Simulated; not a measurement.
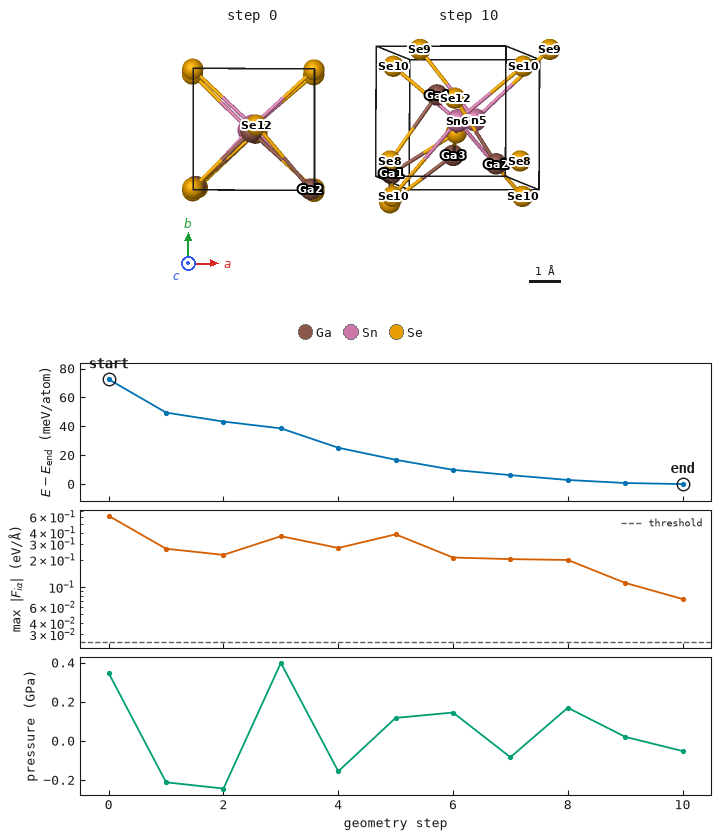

First and last geometry of a relaxation of crystalline Ga2SnSe3 (a generated structure, set up in P1) (coarse preliminary run), with the history of the run. A ball-and-stick model of the cell of the calculation, seen along the c axis.

These are results of DFT PBE, scalar-relativistic, plane waves, PAW, not measurements. Settings: plane-wave cutoff 420 eV; k-point mesh 6 × 6 × 2; occupations gaussian; smearing width 0.2 eV; no spin polarisation; cell and atoms relaxed; force threshold 0.025 eV/Å; at most 60 steps.

### Read the history and describe the run.

The run was cut off at its time limit before the relaxation converged, so the last structure is only a point on the way. A Ga atom moves most relative to the cell: 1.11 Å roughly along [−1 −2 0]. Largest moves by element: Ga 1.11 Å, Se 0.85 Å, Sn 0.36 Å. The volume changes by +7.0 %, with a 4.023 → 4.301 Å (+6.9 %), b 4.028 → 4.315 Å (+7.1 %), c 17.607 → 16.522 Å (−6.2 %), α 89.8° → 86.9°, β 87.4° → 95.0°, γ 90.3° → 89.7°. Near-neighbour distances that change, for instance: Ga–Se 2.972 → 3.684 Å, Ga–Se 2.816 → 3.523 Å, Ga–Se 2.956 → 3.615 Å, Ga–Se 3.013 → 3.672 Å. Bond angles that change, for instance: Se–Ga–Se 176.0° → 138.5°, Se–Ga–Se 173.1° → 145.7°, Se–Ga–Se 95.4° → 115.5°. The space group stays P1 (No. 1). After 10 geometry steps the energy has fallen by 72.5 meV per atom. Largest force component: 0.62 eV/Å at the start, 0.074 eV/Å at the end. The pressure goes from 0.35 to −0.05 GPa. The run took 8.1 min on 1 thread of AMD EPYC 9R45 96-Core Processor (Zen 5), on a shared host, peak memory 1.3 GiB.

Limits of the set-up: without a dispersion correction the spacing of layers or molecules that only dispersion holds together is unreliable.
